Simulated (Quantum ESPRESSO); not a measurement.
# Band gap under strain: Zr₂CO₂ MXene monolayer

Runs of a Zr₂CO₂ MXene monolayer, by PBE in Quantum ESPRESSO; each point is a run of its own.

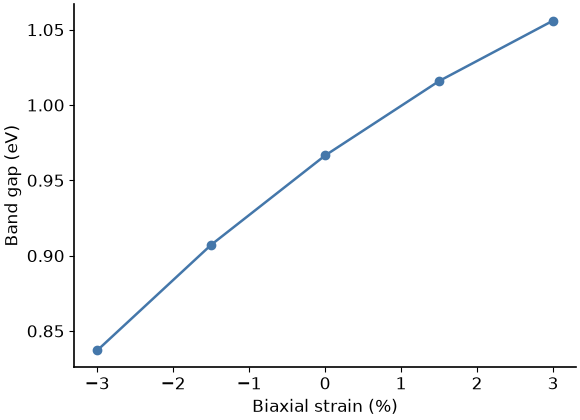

The gap is 0.97 eV in the starting cell, from which the strain counts, 0.84 eV at −3 % and 1.06 eV at +3 %. The gaps are taken between the mesh's k-points, so a finer mesh can make them a little smaller.

| Biaxial strain (%) | Band gap (eV) |
| --- | --- |
| −3 | 0.837 |
| −1.5 | 0.907 |
| 0 | 0.966 |
| 1.5 | 1.02 |
| 3 | 1.06 |

Values given without a source come from calculations.

The run (Quantum ESPRESSO, whole script of 5 runs, PBE, Zr2CO2, k-mesh 12×12×1, cutoff 40 Ry) took 3.8 min on 2 MPI ranks of AMD EPYC 9R45 (Zen 5), shared host.

[This study's Quantum ESPRESSO runs used version 7.5.]
